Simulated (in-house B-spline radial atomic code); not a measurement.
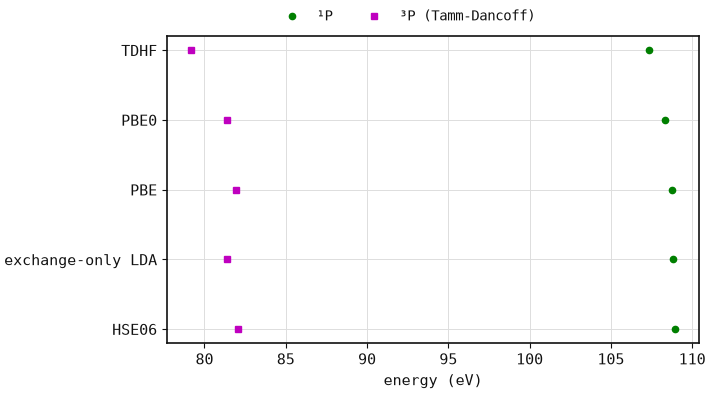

System: Tc³¹⁺ in [Ne] 3s2. All runs are linear response, scalar-relativistic (spin-free X2C), without spin-orbit coupling, computed with an in-house B-spline radial code. The plot shows the lowest ¹P (full response) and ³P (Tamm-Dancoff) excitations, 3s→3p, by HSE06, PBE, PBE0, TDHF and exchange-only LDA.

**How far do the methods spread?**

The ¹P energy runs from 107.4 eV (TDHF) to 108.9 eV (HSE06), the ³P energy from 79.2 eV (TDHF) to 82.1 eV (HSE06). The gap between the two (full singlet less Tamm-Dancoff triplet) is smallest for PBE (26.8 eV) and largest for TDHF (28.2 eV).

Cost: 5 timed runs behind this took 0.4 to 0.8 s of wall time each (median 0.5 s), on one thread of Arm Neoverse N1. The hosts were shared, so the times are rough.
